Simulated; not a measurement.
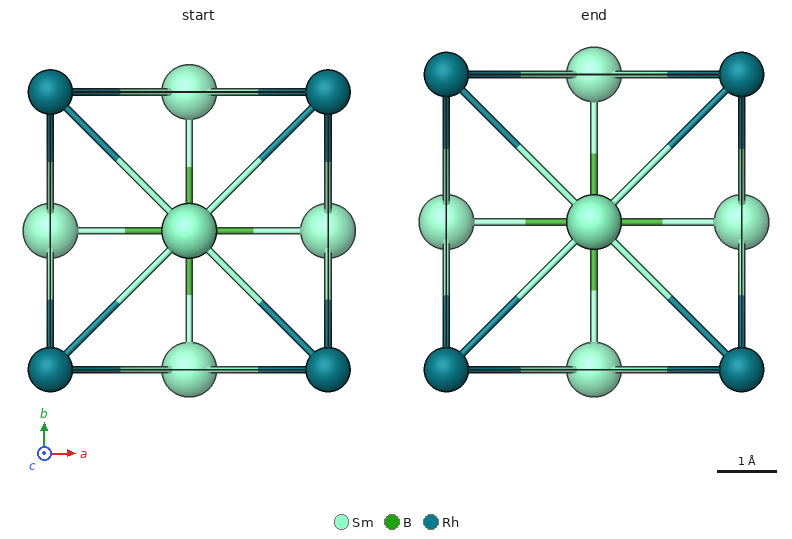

The structure of solid Sm3BRh (a generated structure, set up in Pm-3m) (coarse preliminary run) before (left) and after (right) a relaxation, at one scale.

The picture is a ball-and-stick view of the cell of the calculation, seen along the c axis.

Level of theory: DFT PBE, scalar-relativistic, plane waves, PAW; 4f electrons in the core of a trivalent norm-conserving potential. Set-up: plane-wave cutoff 690 eV; k-point mesh 4 × 4 × 4; occupations gaussian; smearing width 0.1 eV; no spin polarisation; cell and atoms relaxed; force threshold 0.04 eV/Å; at most 70 steps.

> Describe what moved and what it gained.

After 3 accepted moves (4 points after the start) the energy has fallen by 183 meV per atom. All forces vanish by symmetry, so only the cell relaxes. The pressure goes from 15.84 to 0.10 GPa. The SCF was repeated once at an unchanged geometry on a basis and grid sized afresh for the cell, which shifted the energy by 1.2 meV per atom at most. The atoms keep their places relative to the cell (all moves are under 0.005 Å). The volume changes by +20.2 %, with a = b = c 4.710 → 5.008 Å (+6.3 %). Among the contacts that change: Sm–Sm 3.331 → 3.541 Å, Rh–Sm 3.331 → 3.541 Å, B–Sm 2.355 → 2.504 Å. The space group stays Pm-3m (No. 221).

Cost: the PBE cell relaxation behind this (5 atoms in its input) took 21 s of wall time on one thread of Arm Neoverse V2, with a peak memory of 0.44 GiB. Launch command: `dft run input.yaml --threads 1 --pin off --max-ram 2560MiB --backend cpu --events-out ev --progress --plain --runs-dir out`. The host was shared with other jobs. The program was a development build.
